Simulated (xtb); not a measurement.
Run report: CH9BSi2, polarizability calculation

System: CH9BSi2, SMILES CB([SiH3])[SiH3].
Method: PTB (xtb 6.7.1 later snapshot).

The geometry comes from this level: PBE0-D4/def2-TZVP.

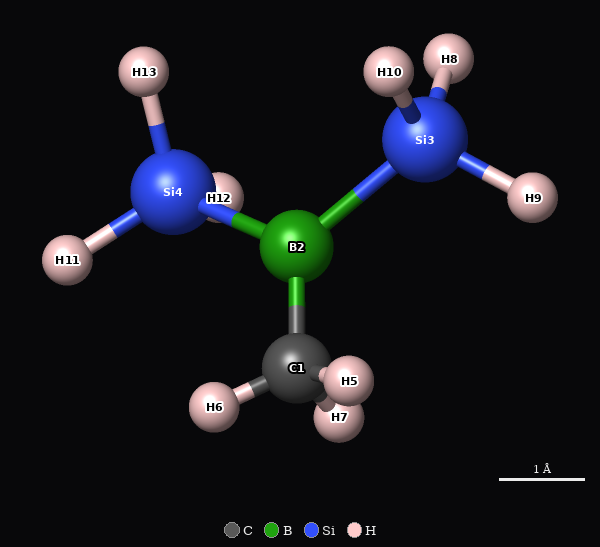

The input geometry (ball-and-stick view, seen at a tilt; atoms are numbered from 1 in the order of the input). Bond lengths as drawn: B–C 1.55 Å, B–Si 2.02 Å, C–H 1.09 to 1.11 Å and H–Si 1.49 Å.

### Input file (start.xyz)
```
13

C     -0.711500     1.438600    -0.724400
B     -0.054800     0.166700    -0.118800
Si     1.160400     0.305700     1.486600
Si    -0.439700    -1.680300    -0.835600
H     -0.206800     2.384000    -0.511800
H     -0.972800     1.379400    -1.783300
H     -1.673800     1.490400    -0.181300
H      1.113400    -0.885500     2.379300
H      0.919600     1.524400     2.311800
H      2.548800     0.398600     0.940100
H     -1.018500    -1.704800    -2.209500
H     -1.425700    -2.317300     0.088900
H      0.781800    -2.534700    -0.827300
```

Machine: 1 thread of Arm Neoverse N1, 24 GiB of memory available, shared host.

Launched with:
```bash
xtb start.xyz --alpha --ptb --parallel 1 > out.txt
```

### Output
```
* xtb version 6.7.1
   ID    Z sym.   atoms
    1    6 C      1
    2    5 B      2
    3   14 Si     3, 4
    4    1 H      5-13

           -------------------------------------------------
          |                Calculation Setup                |
           -------------------------------------------------

          program call               : xtb start.xyz --alpha --ptb --parallel 1
          coordinate file            : start.xyz
          omp threads                :                     1

           -------------------------------------------------
          |                      P T B                      |
           -------------------------------------------------

                              @@@ @

          ...................................................
          :                      SETUP                      :
          :.................................................:
          :  # atomic orbitals                  97          :
          :  # shells                           47          :
          :  # electrons                        24          :
          :  # open shells                       0          :
          :  max. iterations                     2          :
          :  Hamiltonian                       PTB          :
          :  PC potential                    false          :
          :  electronic temp.          300.0000000     K    :
          :  -> integral cutoff          0.2500000E+02      :
          :  verbosity level                     2          :
          ...................................................

          --- Calculation progress: ---
              1st iteration...
              2nd iteration...
          --- Two-step SCF done. ---

           -------------------------------------------------
          |                Property Printout                |
           -------------------------------------------------

    * Orbital Energies and Occupations

         #    Occupation            Energy/Eh            Energy/eV
      -------------------------------------------------------------
         1        2.0000           -0.9135052             -24.8577
         2        2.0000           -0.7596011             -20.6698
         3        2.0000           -0.7117039             -19.3665
         4        2.0000           -0.6039890             -16.4354
         5        2.0000           -0.5140318             -13.9875
         6        2.0000           -0.5002223             -13.6117
         7        2.0000           -0.4453962             -12.1198
         8        2.0000           -0.4172942             -11.3552
         9        2.0000           -0.3941495             -10.7254
        10        2.0000           -0.3911454             -10.6436
        11        2.0000           -0.3806207             -10.3572
        12        2.0000           -0.3348639              -9.1121 (HOMO)
        13                         -0.0016339              -0.0445 (LUMO)
        14                          0.1687368               4.5916
        15                          0.2096009               5.7035
        16                          0.2345471               6.3824
        17                          0.2560535               6.9676
        18                          0.2687236               7.3123
        19                          0.2744349               7.4678
        20                          0.2868386               7.8053
        21                          0.3136515               8.5349
        22                          0.3236605               8.8073
        23                          0.3371822               9.1752
       ...                                ...                  ...
        97                        308.0088149            8381.3465
      -------------------------------------------------------------
                  HL-Gap            0.3332300 Eh            9.0677 eV
             Fermi-level            0.0000000 Eh            0.0000 eV

    * Atomic partial charges (q)     Shell populations (p)
    ------------------------------------------------------------------------------------
      #  sym   q                     1          2          3          4          5
    ------------------------------------------------------------------------------------
      1  C    -0.27869               0.54424    0.27880    2.23617    1.01162    0.20787
      2  B    -0.17295               0.64025    0.25489    1.50109    0.54388    0.23283
      3  Si    0.34990               0.67773    0.19570    1.97965    0.54311    0.25391
      4  Si    0.34973               0.67775    0.19574    1.97977    0.54255    0.25445
      5  H     0.04551               0.66722    0.13865    0.14861
      6  H     0.04548               0.66631    0.13943    0.14878
      7  H     0.07026               0.64168    0.13302    0.15504
      8  H    -0.07177               0.76756    0.23392    0.07029
      9  H    -0.07156               0.76603    0.23433    0.07119
     10  H    -0.06084               0.76110    0.22837    0.07138
     11  H    -0.07334               0.76730    0.23518    0.07086
     12  H    -0.06324               0.76283    0.22942    0.07098
     13  H    -0.06849               0.76575    0.23248    0.07026
    ------------------------------------------------------------------------------------
      total:   0.00000

Wiberg/Mayer (AO) data.
largest (>0.10) Wiberg bond orders for each atom

 ---------------------------------------------------------------------------
     #   Z sym  total        # sym  WBO       # sym  WBO       # sym  WBO
 ---------------------------------------------------------------------------
     1   6      4.121 --     2      1.155     5      0.992     6      0.989
                             7      0.961
     2   5      3.372 --     1      1.155     4      0.920     3      0.919
     3  14      3.705 --     8      0.950     9      0.936    10      0.929
                             2      0.919
     4  14      3.710 --    13      0.944    11      0.938    12      0.934
                             2      0.920
     5   1      1.052 --     1      0.992
     6   1      1.049 --     1      0.989
     7   1      1.074 --     1      0.961
     8   1      1.045 --     3      0.950
     9   1      1.034 --     3      0.936
    10   1      1.044 --     3      0.929
    11   1      1.031 --     4      0.938
    12   1      1.045 --     4      0.934
    13   1      1.045 --     4      0.944
 ---------------------------------------------------------------------------

Topologies differ in total number of bonds
Writing topology from bond orders to xtbtopo.mol

 --------------------------------------
    Molecular dipole moment (a.u.)
    X        Y        Z
 --------------------------------------
   -0.2405   0.2928  -0.1048
 --------------------------------------
    Total dipole moment (a.u. / Debye):
    0.3931   0.9992

 --------------------------------------
    Molecular quadrupole tensor: (a.u.)
         X         Y         Z
    X    1.0010
    Y   -1.7962   -0.8098
    Z   -3.5985   -1.6885   -0.1912

 --------------------------------------
    Numerical polarizability tensor: (a.u.)
         X         Y         Z
    X   69.8484    1.5854   12.4639
    Y    1.5854   82.0130    5.9744
    Z   12.4639    5.9744   76.7882
 --------------------------------------
    Total isotropic dipole polarizability (a.u. / Å³):
   76.2166  11.2941

------------------------------------------------------------------------
------------------------------------------------------------------------
 total:
 *  cpu-time:     0 d,  0 h,  0 min,  0.062 sec
 * ratio c/w:     0.999 speedup
 SCF:
 *  cpu-time:     0 d,  0 h,  0 min,  0.061 sec
 * ratio c/w:     0.999 speedup
```

### Standard error
```
normal termination of xtb
```

### Summary

- outcome: converged
- electrons treated: 24
- HOMO: −9.11 eV
- LUMO: −0.04 eV
- dipole moment: 1.00 D
- peak memory: 0.077 GiB
